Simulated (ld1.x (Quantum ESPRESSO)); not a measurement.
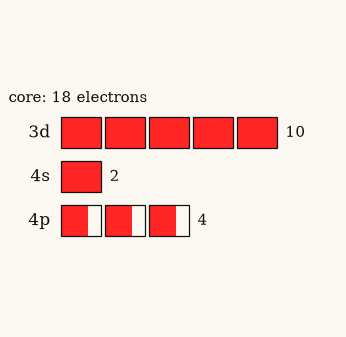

Fig. 1: The valence shells of the reference configuration: a box for each of the 2l + 1 orbitals, shaded by the share of the shell that is filled, with the electron count at the right.

**Pseudopotential generation: Se (part 1 of 2)**

Selenium (Se, Z = 34), core [Ar], reference valence 3d10 4s2 4p4, valence charge 16. Computed at this level: TM potential, PBE, fully relativistic, made with ld1.x (Quantum ESPRESSO) 7.5.

**The program's output**
```
     Program LD1 v.7.5
     --------------------------- All-electron run ----------------------------

     Se
     dirac relativistic calculation

     atomic number is 34.00
     dft =PBE   lsd =0 sic =0 latt =0  beta=0.20 tr2=1.0E-14
     Exchange-correlation= PBE
                           (   1   4   3   4   0   0   0)
     mesh =1211 r(mesh) =  99.34906 a.u. xmin = -7.00 dx = 0.01250
     1 Ry =  13.60569312 eV, c = 137.03599908

     n l j   nl                  e(Ry)          e(Ha)          e(eV)
     Spin orbit split results
     1 0 0.5 1S 1( 2.00)      -918.8056      -459.4028    -12500.9873
     2 0 0.5 2S 1( 2.00)      -118.0728       -59.0364     -1606.4621
     2 1 0.5 2P 1( 2.00)      -105.9200       -52.9600     -1441.1150
     2 1 1.5 2P 1( 4.00)      -102.8507       -51.4253     -1399.3547
     3 0 0.5 3S 1( 2.00)       -15.6868        -7.8434      -213.4301
     3 1 0.5 3P 1( 2.00)       -11.5314        -5.7657      -156.8930
     3 1 1.5 3P 1( 4.00)       -11.0998        -5.5499      -151.0205
     3 2 1.5 3D 1( 4.00)        -3.9424        -1.9712       -53.6394
     3 2 2.5 3D 1( 6.00)        -3.8767        -1.9383       -52.7449
     4 0 0.5 4S 1( 2.00)        -1.2702        -0.6351       -17.2822
     4 1 0.5 4P 1( 1.33)        -0.4972        -0.2486        -6.7644
     4 1 1.5 4P 1( 2.67)        -0.4696        -0.2348        -6.3893
     Averaged results
     1 0     1S 1( 2.00)      -918.8056      -459.4028    -12500.9873
     2 0     2S 1( 2.00)      -118.0728       -59.0364     -1606.4621
     2 1     2P 1( 6.00)      -103.8738       -51.9369     -1413.2748
     3 0     3S 1( 2.00)       -15.6868        -7.8434      -213.4301
     3 1     3P 1( 6.00)       -11.2437        -5.6218      -152.9780
     3 2     3D 1(10.00)        -3.9030        -1.9515       -53.1027
     4 0     4S 1( 2.00)        -1.2702        -0.6351       -17.2822
     4 1     4P 1( 4.00)        -0.4788        -0.2394        -6.5143

     final scf error:  8.0E-15 reached in  37 iterations

     Etot =   -4860.226433 Ry,   -2430.113217 Ha,  -66126.749359 eV

     Ekin =    4976.729343 Ry,    2488.364672 Ha,   67711.852201 eV
     Encl =  -11735.008926 Ry,   -5867.504463 Ha, -159662.930245 eV
     Eh   =    2073.860508 Ry,    1036.930254 Ha,   28216.309645 eV
     Exc  =    -175.807358 Ry,     -87.903679 Ha,   -2391.980960 eV

     normalization and overlap integrals

     s(1S/1S) =  1.000000  <r> =   0.0441  <r2> =    0.0026  r(max) =   0.0287
     s(2S/2S) =  1.000000  <r> =   0.1957  <r2> =    0.0452  r(max) =   0.1651
     s(2P/2P) =  1.000000  <r> =   0.1685  <r2> =    0.0349  r(max) =   0.1302
     s(2P/2P) =  1.000000  <r> =   0.1723  <r2> =    0.0363  r(max) =   0.1335
     s(3S/3S) =  1.000000  <r> =   0.5739  <r2> =    0.3794  r(max) =   0.5021
     s(3P/3P) =  1.000000  <r> =   0.5824  <r2> =    0.3982  r(max) =   0.4959
     s(3P/3P) =  1.000000  <r> =   0.5930  <r2> =    0.4126  r(max) =   0.5021
     s(3D/3D) =  1.000000  <r> =   0.6281  <r2> =    0.4938  r(max) =   0.4487
     s(3D/3D) =  1.000000  <r> =   0.6324  <r2> =    0.5007  r(max) =   0.4544
     s(4S/4S) =  1.000000  <r> =   1.7956  <r2> =    3.7087  r(max) =   1.5085
     s(4P/4P) =  1.000000  <r> =   2.2683  <r2> =    6.0901  r(max) =   1.7970
     s(4P/4P) =  1.000000  <r> =   2.3197  <r2> =    6.3747  r(max) =   1.8196

     ------------------------ End of All-electron run ------------------------

     --------------------- Generating NC pseudopotential ---------------------

      Generating local potential from pseudized AE potential:
      Matching radius rcloc =   0.5500

      Local pseudo, rcloc= 0.548 Estimated cut-off energy=    80.87 Ry

     Fully relativistic calculation: |psi|^2

     Wfc 4S LC norm =  0.99990448 SC norm =  0.00008841 missing  0.00000711

     Wfc 4P LC norm =  0.99993906 SC norm =  0.00006042 missing  0.00000052

     Wfc 4P LC norm =  0.99994154 SC norm =  0.00004719 missing  0.00001127

     Wfc 3D LC norm =  0.99948697 SC norm =  0.00051298 missing  0.00000006

     Wfc 3D LC norm =  0.99949214 SC norm =  0.00050718 missing  0.00000068

      Wfc   4S  rcut= 1.190  Using Troullier-Martins method

      Wfc   4P  rcut= 1.490  Using Troullier-Martins method

      Wfc   4P  rcut= 1.490  Using Troullier-Martins method

      Wfc   3D  rcut= 0.704  Using Troullier-Martins method

      Wfc   3D  rcut= 0.704  Using Troullier-Martins method

     ------------------- End of pseudopotential generation -------------------

     --------------------------- All-electron run ----------------------------

     Se
     dirac relativistic calculation

     atomic number is 34.00
     dft =PBE   lsd =0 sic =0 latt =0  beta=0.20 tr2=1.0E-14
     Exchange-correlation= PBE
                           (   1   4   3   4   0   0   0)
     mesh =1211 r(mesh) =  99.34906 a.u. xmin = -7.00 dx = 0.01250
     1 Ry =  13.60569312 eV, c = 137.03599908

     n l j   nl                  e(Ry)          e(Ha)          e(eV)
     Spin orbit split results
     1 0 0.5 1S 1( 2.00)      -918.8056      -459.4028    -12500.9873
     2 0 0.5 2S 1( 2.00)      -118.0728       -59.0364     -1606.4621
     2 1 0.5 2P 1( 2.00)      -105.9200       -52.9600     -1441.1150
     2 1 1.5 2P 1( 4.00)      -102.8507       -51.4253     -1399.3547
     3 0 0.5 3S 1( 2.00)       -15.6868        -7.8434      -213.4301
     3 1 0.5 3P 1( 2.00)       -11.5314        -5.7657      -156.8930
     3 1 1.5 3P 1( 4.00)       -11.0998        -5.5499      -151.0205
     3 2 1.5 3D 1( 4.00)        -3.9424        -1.9712       -53.6394
     3 2 2.5 3D 1( 6.00)        -3.8767        -1.9383       -52.7449
     4 0 0.5 4S 1( 2.00)        -1.2702        -0.6351       -17.2822
     4 1 0.5 4P 1( 1.33)        -0.4972        -0.2486        -6.7644
     4 1 1.5 4P 1( 2.67)        -0.4696        -0.2348        -6.3893
     Averaged results
     1 0     1S 1( 2.00)      -918.8056      -459.4028    -12500.9873
     2 0     2S 1( 2.00)      -118.0728       -59.0364     -1606.4621
     2 1     2P 1( 6.00)      -103.8738       -51.9369     -1413.2748
     3 0     3S 1( 2.00)       -15.6868        -7.8434      -213.4301
     3 1     3P 1( 6.00)       -11.2437        -5.6218      -152.9780
     3 2     3D 1(10.00)        -3.9030        -1.9515       -53.1027
     4 0     4S 1( 2.00)        -1.2702        -0.6351       -17.2822
     4 1     4P 1( 4.00)        -0.4788        -0.2394        -6.5143

     final scf error:  8.0E-15 reached in  37 iterations

     Etot =   -4860.226433 Ry,   -2430.113217 Ha,  -66126.749359 eV

     Ekin =    4976.729343 Ry,    2488.364672 Ha,   67711.852201 eV
     Encl =  -11735.008926 Ry,   -5867.504463 Ha, -159662.930245 eV
     Eh   =    2073.860508 Ry,    1036.930254 Ha,   28216.309645 eV
     Exc  =    -175.807358 Ry,     -87.903679 Ha,   -2391.980960 eV

     normalization and overlap integrals

     s(1S/1S) =  1.000000  <r> =   0.0441  <r2> =    0.0026  r(max) =   0.0287
     s(2S/2S) =  1.000000  <r> =   0.1957  <r2> =    0.0452  r(max) =   0.1651
     s(2P/2P) =  1.000000  <r> =   0.1685  <r2> =    0.0349  r(max) =   0.1302
     s(2P/2P) =  1.000000  <r> =   0.1723  <r2> =    0.0363  r(max) =   0.1335
     s(3S/3S) =  1.000000  <r> =   0.5739  <r2> =    0.3794  r(max) =   0.5021
     s(3P/3P) =  1.000000  <r> =   0.5824  <r2> =    0.3982  r(max) =   0.4959
     s(3P/3P) =  1.000000  <r> =   0.5930  <r2> =    0.4126  r(max) =   0.5021
     s(3D/3D) =  1.000000  <r> =   0.6281  <r2> =    0.4938  r(max) =   0.4487
     s(3D/3D) =  1.000000  <r> =   0.6324  <r2> =    0.5007  r(max) =   0.4544
     s(4S/4S) =  1.000000  <r> =   1.7956  <r2> =    3.7087  r(max) =   1.5085
     s(4P/4P) =  1.000000  <r> =   2.2683  <r2> =    6.0901  r(max) =   1.7970
     s(4P/4P) =  1.000000  <r> =   2.3197  <r2> =    6.3747  r(max) =   1.8196

     ------------------------ End of All-electron run ------------------------

     Computing logarithmic derivative in   1.65683
     Computing logarithmic derivative in   1.65683
     Computing the partial wave expansion
     R is outside the sphere for l=    0 j= 0.50
     R is outside the sphere for l=    1 j= 0.50
     R is outside the sphere for l=    1 j= 1.50
     R is outside the sphere for l=    2 j= 1.50
     R is outside the sphere for l=    2 j= 2.50

     ---------------------- Testing the pseudopotential ----------------------

     Se
     dirac relativistic calculation

     atomic number is 34.00   valence charge is 16.00
     dft =PBE   lsd =0 sic =0 latt =0  beta=0.20 tr2=1.0E-14
     mesh =1211 r(mesh) =  99.34906 xmin = -7.00 dx = 0.01250

     n l  j  nl             e AE (Ry)       e PS (Ry)    De AE-PS (Ry)
     3 2 1.5 3D   1( 4.00)       -3.94242       -3.94211       -0.00032
     3 2 2.5 3D   1( 6.00)       -3.87668       -3.87702        0.00034
     1 0 0.5 4S   1( 2.00)       -1.27022       -1.27021       -0.00001
     2 1 0.5 4P   1( 1.33)       -0.49718       -0.49716       -0.00002
     2 1 1.5 4P   1( 2.67)       -0.46960       -0.46961        0.00000

     eps = 4.2E-15  iter = 22

     Etot =   -4860.226433 Ry,   -2430.113217 Ha,  -66126.749359 eV
     Etotps =  -260.754807 Ry,    -130.377403 Ha,   -3547.749882 eV

     Ekin =     355.462073 Ry,     177.731036 Ha,    4836.307877 eV
     Encl =    -769.837332 Ry,    -384.918666 Ha,  -10474.170488 eV
     Ehrt =     225.787792 Ry,     112.893896 Ha,    3071.999408 eV
     Ecxc =     -28.408429 Ry,     -14.204214 Ha,    -386.516363 eV
     Epseu=     -43.758911 Ry,     -21.879456 Ha,    -595.370315 eV

     ---------------------- End of pseudopotential test ----------------------
```

**Output of the test run (extracts)**
```
     ---------------------- Testing the pseudopotential ----------------------

     Se
     dirac relativistic calculation

     atomic number is 34.00   valence charge is 16.00
     dft =PBE   lsd =0 sic =0 latt =0  beta=0.20 tr2=1.0E-14
     mesh =1211 r(mesh) =  99.34906 xmin = -7.00 dx = 0.01250

     n l  j  nl             e AE (Ry)       e PS (Ry)    De AE-PS (Ry)
     3 2 1.5 3D   1( 4.00)       -3.94242       -3.94211       -0.00032
     3 2 2.5 3D   1( 6.00)       -3.87668       -3.87702        0.00034
     1 0 0.5 4S   1( 2.00)       -1.27022       -1.27021       -0.00001
     2 1 0.5 4P   1( 1.33)       -0.49718       -0.49716       -0.00002
     2 1 1.5 4P   1( 2.67)       -0.46960       -0.46961        0.00000

     eps = 2.7E-15  iter = 22

     Etot =   -4860.226433 Ry,   -2430.113217 Ha,  -66126.749359 eV
     Etotps =  -260.754807 Ry,    -130.377403 Ha,   -3547.749883 eV

     Ekin =     355.462073 Ry,     177.731036 Ha,    4836.307876 eV
     Encl =    -769.837332 Ry,    -384.918666 Ha,  -10474.170490 eV
     Ehrt =     225.787792 Ry,     112.893896 Ha,    3071.999408 eV
     Ecxc =     -28.408429 Ry,     -14.204214 Ha,    -386.516363 eV
     Epseu=     -43.758911 Ry,     -21.879456 Ha,    -595.370314 eV

     ---------------------- End of pseudopotential test ----------------------

     ---------------------- Testing the pseudopotential ----------------------

     Se
     dirac relativistic calculation

     atomic number is 34.00   valence charge is 16.00
     dft =PBE   lsd =0 sic =0 latt =0  beta=0.20 tr2=1.0E-14
     mesh =1211 r(mesh) =  99.34906 xmin = -7.00 dx = 0.01250

     n l  j  nl             e AE (Ry)       e PS (Ry)    De AE-PS (Ry)
     3 2 1.5 3D   1( 4.00)       -4.71302       -4.70533       -0.00769  !
     3 2 2.5 3D   1( 6.00)       -4.64721       -4.64023       -0.00698  !
     1 0 0.5 4S   1( 2.00)       -1.97362       -1.97290       -0.00072
     2 1 0.5 4P   1( 1.00)       -1.15419       -1.15380       -0.00039
     2 1 1.5 4P   1( 2.00)       -1.12166       -1.12133       -0.00033

     eps = 6.2E-15  iter = 27

     Etot =   -4859.429034 Ry,   -2429.714517 Ha,  -66115.900192 eV
     Etotps =  -259.957558 Ry,    -129.978779 Ha,   -3536.902760 eV
     dEtot_ae =       0.797399 Ry
     dEtot_ps =       0.797249 Ry,   Delta E=       0.000150 Ry

     Ekin =     355.064082 Ry,     177.532041 Ha,    4830.892932 eV
     Encl =    -757.712043 Ry,    -378.856021 Ha,  -10309.197532 eV
     Ehrt =     214.295033 Ry,     107.147517 Ha,    2915.632462 eV
     Ecxc =     -27.837382 Ry,     -13.918691 Ha,    -378.746883 eV
     Epseu=     -43.767248 Ry,     -21.883624 Ha,    -595.483738 eV

     ---------------------- End of pseudopotential test ----------------------

     ---------------------- Testing the pseudopotential ----------------------

     Se
     dirac relativistic calculation

     atomic number is 34.00   valence charge is 16.00
     dft =PBE   lsd =0 sic =0 latt =0  beta=0.20 tr2=1.0E-14
     mesh =1211 r(mesh) =  99.34906 xmin = -7.00 dx = 0.01250

     n l  j  nl             e AE (Ry)       e PS (Ry)    De AE-PS (Ry)
     3 2 1.5 3D   1( 4.00)       -5.61022       -5.58991       -0.02031  !
     3 2 2.5 3D   1( 6.00)       -5.54426       -5.52476       -0.01950  !
     1 0 0.5 4S   1( 2.00)       -2.76558       -2.76352       -0.00207
     2 1 0.5 4P   1( 0.67)       -1.89688       -1.89564       -0.00124
     2 1 1.5 4P   1( 1.33)       -1.85904       -1.85793       -0.00110

     eps = 8.8E-15  iter = 23

     Etot =   -4857.933107 Ry,   -2428.966554 Ha,  -66095.547071 eV
     Etotps =  -258.462334 Ry,    -129.231167 Ha,   -3516.559203 eV
     dEtot_ae =       2.293326 Ry
     dEtot_ps =       2.292473 Ry,   Delta E=       0.000853 Ry

     Ekin =     354.521654 Ry,     177.260827 Ha,    4823.512826 eV
     Encl =    -743.712141 Ry,    -371.856070 Ha,  -10118.719156 eV
     Ehrt =     201.825470 Ry,     100.912735 Ha,    2745.975416 eV
     Ecxc =     -27.186478 Ry,     -13.593239 Ha,    -369.890879 eV
     Epseu=     -43.910840 Ry,     -21.955420 Ha,    -597.437409 eV

     ---------------------- End of pseudopotential test ----------------------

     ---------------------- Testing the pseudopotential ----------------------

     Se
     dirac relativistic calculation

     atomic number is 34.00   valence charge is 16.00
     dft =PBE   lsd =0 sic =0 latt =0  beta=0.20 tr2=1.0E-14
     mesh =1211 r(mesh) =  99.34906 xmin = -7.00 dx = 0.01250

     n l  j  nl             e AE (Ry)       e PS (Ry)    De AE-PS (Ry)
     3 2 1.5 3D   1( 4.00)       -6.61185       -6.57314       -0.03871  !
     3 2 2.5 3D   1( 6.00)       -6.54566       -6.50791       -0.03775  !
     1 0 0.5 4S   1( 2.00)       -3.62446       -3.62012       -0.00435
     2 1 0.5 4P   1( 0.33)       -2.70546       -2.70248       -0.00298
     2 1 1.5 4P   1( 0.67)       -2.66195       -2.65925       -0.00270

     eps = 7.6E-15  iter = 30

     Etot =   -4855.663894 Ry,   -2427.831947 Ha,  -66064.672848 eV
     Etotps =  -256.194989 Ry,    -128.097494 Ha,   -3485.710399 eV
     dEtot_ae =       4.562539 Ry
     dEtot_ps =       4.559818 Ry,   Delta E=       0.002721 Ry

     Ekin =     353.875073 Ry,     176.937537 Ha,    4814.715653 eV
     Encl =    -728.210269 Ry,    -364.105135 Ha,   -9907.805450 eV
     Ehrt =     188.862502 Ry,      94.431251 Ha,    2569.605248 eV
     Ecxc =     -26.494205 Ry,     -13.247103 Ha,    -360.472027 eV
     Epseu=     -44.228090 Ry,     -22.114045 Ha,    -601.753824 eV

     ---------------------- End of pseudopotential test ----------------------

     ---------------------- Testing the pseudopotential ----------------------

     Se
     dirac relativistic calculation

     atomic number is 34.00   valence charge is 16.00
     dft =PBE   lsd =0 sic =0 latt =0  beta=0.20 tr2=1.0E-14
     mesh =1211 r(mesh) =  99.34906 xmin = -7.00 dx = 0.01250

     n l  j  nl             e AE (Ry)       e PS (Ry)    De AE-PS (Ry)
     3 2 1.5 3D   1( 4.00)       -7.70420       -7.64043       -0.06378  !
     3 2 2.5 3D   1( 6.00)       -7.63768       -7.57507       -0.06261  !
     1 0 0.5 4S   1( 2.00)       -4.53585       -4.52723       -0.00862  !
     2 1 0.5 4P   1( 0.00)       -3.56633       -3.55943       -0.00689  !
     2 1 1.5 4P   1( 0.00)       -3.51677       -3.51043       -0.00634  !

     eps = 5.0E-15  iter = 30

     Etot =   -4852.562903 Ry,   -2426.281451 Ha,  -66022.481717 eV
     Etotps =  -253.098384 Ry,    -126.549192 Ha,   -3443.578941 eV
     dEtot_ae =       7.663530 Ry
     dEtot_ps =       7.656423 Ry,   Delta E=       0.007107 Ry

     Ekin =     353.167797 Ry,     176.583899 Ha,    4805.092668 eV
     Encl =    -711.454802 Ry,    -355.727401 Ha,   -9679.835713 eV
     Ehrt =     175.731989 Ry,      87.865994 Ha,    2390.955511 eV
     Ecxc =     -25.794608 Ry,     -12.897304 Ha,    -350.953517 eV
     Epseu=     -44.748760 Ry,     -22.374380 Ha,    -608.837891 eV

     ---------------------- End of pseudopotential test ----------------------

     ---------------------- Testing the pseudopotential ----------------------

     Se
     dirac relativistic calculation

     atomic number is 34.00   valence charge is 16.00
     dft =PBE   lsd =0 sic =0 latt =0  beta=0.20 tr2=1.0E-14
     mesh =1211 r(mesh) =  99.34906 xmin = -7.00 dx = 0.01250

     n l  j  nl             e AE (Ry)       e PS (Ry)    De AE-PS (Ry)
     3 2 1.5 3D   1( 3.60)       -4.79067       -4.86795        0.07728  !
     3 2 2.5 3D   1( 5.40)       -4.72119       -4.79852        0.07733  !
     1 0 0.5 4S   1( 2.00)       -1.43471       -1.43895        0.00424
     2 1 0.5 4P   1( 1.67)       -0.59540       -0.58898       -0.00642  !
     2 1 1.5 4P   1( 3.33)       -0.56201       -0.55564       -0.00637  !

     eps = 7.1E-15  iter = 36

     Etot =   -4856.429659 Ry,   -2428.214829 Ha,  -66075.091607 eV
     Etotps =  -256.917457 Ry,    -128.458729 Ha,   -3495.540082 eV
     dEtot_ae =       3.796775 Ry
     dEtot_ps =       3.837350 Ry,   Delta E=      -0.040575 Ry

     Ekin =     338.423570 Ry,     169.211785 Ha,    4604.487240 eV
     Encl =    -744.807592 Ry,    -372.403796 Ha,  -10133.623531 eV
     Ehrt =     215.940545 Ry,     107.970273 Ha,    2938.020793 eV
     Ecxc =     -27.287966 Ry,     -13.643983 Ha,    -371.271694 eV
     Epseu=     -39.186015 Ry,     -19.593007 Ha,    -533.152890 eV

     ---------------------- End of pseudopotential test ----------------------

     ---------------------- Testing the pseudopotential ----------------------

     Se
     dirac relativistic calculation

     atomic number is 34.00   valence charge is 16.00
     dft =PBE   lsd =0 sic =0 latt =0  beta=0.20 tr2=1.0E-14
     mesh =1211 r(mesh) =  99.34906 xmin = -7.00 dx = 0.01250

     n l  j  nl             e AE (Ry)       e PS (Ry)    De AE-PS (Ry)
     3 2 1.5 3D   1( 4.00)       -4.05936       -4.06456        0.00520  !
     3 2 2.5 3D   1( 6.00)       -3.99351       -3.99932        0.00580  !
     1 0 0.5 4S   1( 1.00)       -1.33088       -1.33048       -0.00040
     2 1 0.5 4P   1( 1.67)       -0.54339       -0.54309       -0.00030
     2 1 1.5 4P   1( 3.33)       -0.51440       -0.51415       -0.00025

     eps = 6.3E-15  iter = 23

     Etot =   -4859.427199 Ry,   -2429.713599 Ha,  -66115.875220 eV
     Etotps =  -259.955650 Ry,    -129.977825 Ha,   -3536.876804 eV
     dEtot_ae =       0.799235 Ry
     dEtot_ps =       0.799157 Ry,   Delta E=       0.000078 Ry

     Ekin =     356.693205 Ry,     178.346603 Ha,    4853.058286 eV
     Encl =    -767.731332 Ry,    -383.865666 Ha,  -10445.516901 eV
     Ehrt =     224.236069 Ry,     112.118034 Ha,    3050.887138 eV
     Ecxc =     -28.304198 Ry,     -14.152099 Ha,    -385.098230 eV
     Epseu=     -44.849394 Ry,     -22.424697 Ha,    -610.207097 eV

     ---------------------- End of pseudopotential test ----------------------

     ---------------------- Testing the pseudopotential ----------------------

     Se
     dirac relativistic calculation

     atomic number is 34.00   valence charge is 16.00
     dft =PBE   lsd =0 sic =0 latt =0  beta=0.20 tr2=1.0E-14
     mesh =1211 r(mesh) =  99.34906 xmin = -7.00 dx = 0.01250

     n l  j  nl             e AE (Ry)       e PS (Ry)    De AE-PS (Ry)
     3 2 1.5 3D   1( 4.00)       -4.17114       -4.18369        0.01256  !
     3 2 2.5 3D   1( 6.00)       -4.10518       -4.11828        0.01310  !
     1 0 0.5 4S   1( 0.00)       -1.38755       -1.38692       -0.00063
     2 1 0.5 4P   1( 2.00)       -0.58677       -0.58623       -0.00054
     2 1 1.5 4P   1( 4.00)       -0.55647       -0.55600       -0.00047

     eps = 8.9E-15  iter = 20

     Etot =   -4858.613207 Ry,   -2429.306603 Ha,  -66104.800291 eV
     Etotps =  -259.141805 Ry,    -129.570902 Ha,   -3525.803869 eV
     dEtot_ae =       1.613227 Ry
     dEtot_ps =       1.613002 Ry,   Delta E=       0.000224 Ry

     Ekin =     358.003550 Ry,     179.001775 Ha,    4870.886438 eV
     Encl =    -765.657833 Ry,    -382.828916 Ha,  -10417.305513 eV
     Ehrt =     222.752037 Ry,     111.376019 Ha,    3030.695863 eV
     Ecxc =     -28.208182 Ry,     -14.104091 Ha,    -383.791866 eV
     Epseu=     -46.031377 Ry,     -23.015689 Ha,    -626.288791 eV

     ---------------------- End of pseudopotential test ----------------------
```

(Continued in part 2.) Outcome of the run: generated, with a ghost state.

The run behind this took 1.7 s (wall time) on one thread (processor not recorded).
